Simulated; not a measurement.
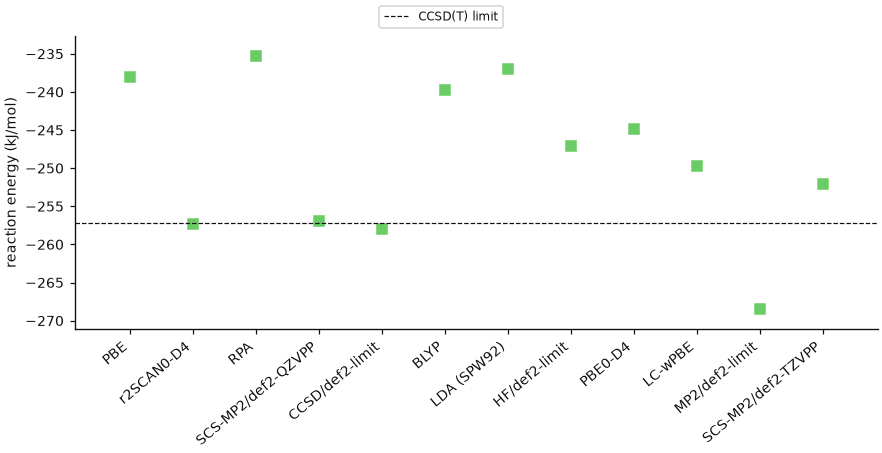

Electronic reaction energy of CH₇NOSi (OCN[SiH3]) → CH₇NOSi (C[SiH](N)O) (SMILES in brackets) at several levels (functionals in def2-TZVPP unless a basis is named), isolated molecules at PBE0-D4 triple-zeta geometries, minima by their frequencies, no zero-point or thermal terms. The line is frozen-core CCSD(T) at the basis limit (MP2 extrapolated from triple and quadruple zeta, plus CCSD(T) less MP2 in a smaller set). RPA holds a correlation term that converges slowly with the basis, so part of the distance to the limit is basis error. No dispersion term is added to PBE, BLYP and LC-wPBE. The distance of SCS-MP2/def2-QZVPP and SCS-MP2/def2-TZVPP to the limit includes basis error. The limit lies 7.1 kJ/mol from CCSD(T)/def2-TZVPP, so the line itself is uncertain by a part of that.

What range do the values span, the line included?

Answer. From −268.5 kJ/mol (MP2/def2-limit) to −235.3 kJ/mol (RPA).

What do zero-point energy and temperature add?

Answer. Zero-point change 3.0 kJ/mol; at 298.15 K and 1 bar the CCSD(T) limit plus thermal terms gives an enthalpy of reaction of −252.5 and a free energy of −253.5 kJ/mol (harmonic PBE0-D4 modes, ideal gas).

Note: one conformer of each flexible molecule.
